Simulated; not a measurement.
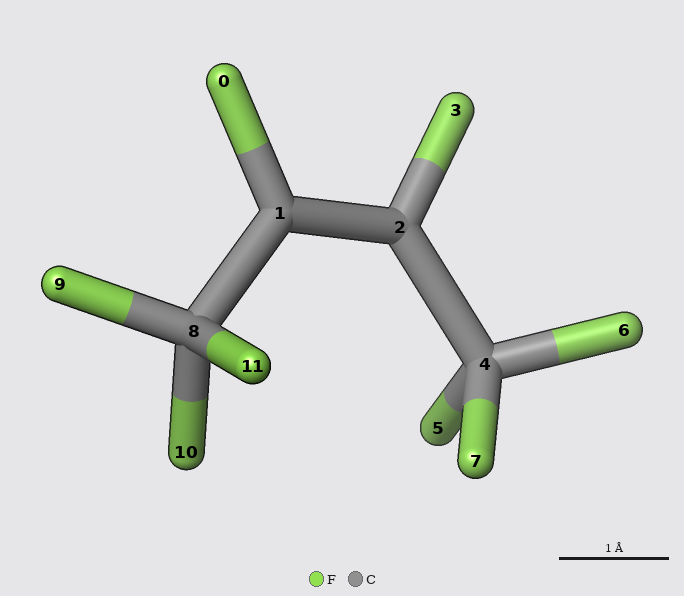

The structure as it stands in the input. Atoms are numbered from 0, in the order of the input.

The calculation was set up as follows.

```yaml
crystal:
  periodic: [false, false, false]
  atoms:
    - {symbol: F, position_ang: [-0.934783, -1.117925, 1.829134]}
    - {symbol: C, position_ang: [-0.361270, -0.591297, 0.761186]}
    - {symbol: C, position_ang: [-0.516409, 0.705615, 0.524001]}
    - {symbol: F, position_ang: [-1.275263, 1.420701, 1.336799]}
    - {symbol: C, position_ang: [0.073591, 1.530498, -0.598886]}
    - {symbol: F, position_ang: [-0.746333, 1.576056, -1.649597]}
    - {symbol: F, position_ang: [0.258674, 2.775482, -0.171601]}
    - {symbol: F, position_ang: [1.244120, 1.051302, -1.003794]}
    - {symbol: C, position_ang: [0.408995, -1.606263, -0.061724]}
    - {symbol: F, position_ang: [-0.049849, -2.822190, 0.211613]}
    - {symbol: F, position_ang: [0.264727, -1.392087, -1.366164]}
    - {symbol: F, position_ang: [1.710899, -1.584989, 0.222932]}
basis:
  gaussian: {orbitals: def2-SVP}
hamiltonian: {xc: {name: PBE}}
correlation: {method: rpa}
md: {timestep: 0.5 fs, n_steps: 30, ensemble: nvt_nose_hoover, temperature: 1000, initial_velocities: maxwell_boltzmann, seed: 502}
```

Command:

```sh
dft run in.yaml --threads 4 --pin off --events-out ev --progress --plain --max-ram 66560MiB --backend cpu
```

Output:

```
Error: forces are implemented only for Hartree–Fock and Kohn–Sham states of molecules, for MP2, coupled cluster and FCI on these and for active spaces without a correction or with SC-NEVPT2: ask for no forces
```

The program refused the input.

Cost: the calculation behind this (12 atoms in its input) lasted 0.05 s of wall time on 4 threads of AMD EPYC 7R13. The host was shared with other jobs. The program was a development build.
